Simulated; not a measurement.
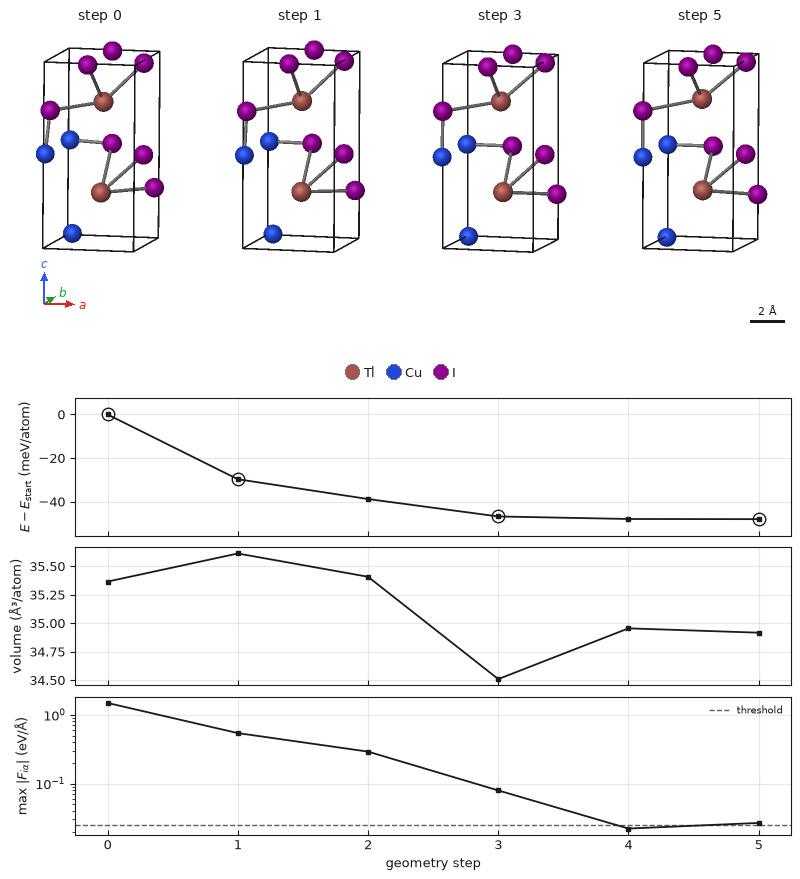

Frames of a relaxation of crystalline TlCuI3 (a generated structure, set up in P1) (coarse preliminary run), marked on the history of the run. A ball-and-stick model of the cell of the calculation, seen slightly off an axis.

Computed with DFT PBE, scalar-relativistic, plane waves, PAW. Set-up: plane-wave cutoff 420 eV; k-point mesh 4 × 4 × 2; occupations gaussian; smearing width 0.2 eV; no spin polarisation; cell and atoms relaxed; force threshold 0.025 eV/Å; at most 60 steps.

> What happens along the run?

The run was cut off at its time limit before the relaxation converged, so the last structure is only a point on the way. Over 5 geometry steps the energy falls by 48.0 meV per atom. The largest force component goes from 1.5 to 0.027 eV/Å. Pressure: 0.71 GPa at the start and 0.01 GPa at the end. An I atom moves most relative to the cell: 0.43 Å roughly along [−3 −2 0]. By element the largest moves are I 0.43 Å, Cu 0.40 Å, Tl 0.31 Å. The drawn cell changes as follows: a 5.625 → 5.587 Å (−0.7 %), b 5.610 → 5.595 Å (−0.3 %), c 11.213 → 11.170 Å (−0.4 %), α 88.2° → 89.8°, β 89.7° → 89.6°, γ 90.2° → 90.1°; the volume changes by −1.3 %. Some distances before and after: Cu–I 3.259 → 2.778 Å, Cu–I 2.378 → 2.810 Å, I–Tl 3.618 → 3.944 Å, Cu–I 3.041 → 2.798 Å. Bond angles that change, for instance: Cu–I–Cu 155.2° → 178.2°, I–Cu–I 155.2° → 178.2°, Cu–I–Cu 160.8° → 177.0°. The space group stays P1 (No. 1). Cost: 9.5 min on 1 thread of Arm Neoverse V1, on a shared host, peak memory 0.85 GiB. From step 0 to 1: an I atom moves most (0.20 Å), volume +0.7 %, energy −29.7 meV per atom. From step 1 to 3: a Cu atom moves most (0.28 Å), volume −3.1 %, energy −17.1 meV per atom. From step 3 to 5: a Tl atom moves most (0.13 Å), volume +1.2 %, energy −1.2 meV per atom.

```tsv
step	E − E(0), meV/atom	largest force component, eV/Å	pressure, GPa	volume, Å³/atom
0	0.00	1.4879	0.71	35.366
1	-29.68	0.5423	-0.12	35.613
2	-38.75	0.2915	-0.22	35.409
3	-46.75	0.0794	0.19	34.510
4	-47.91	0.0221	-0.05	34.956
5	-47.99	0.0267	0.01	34.917
```
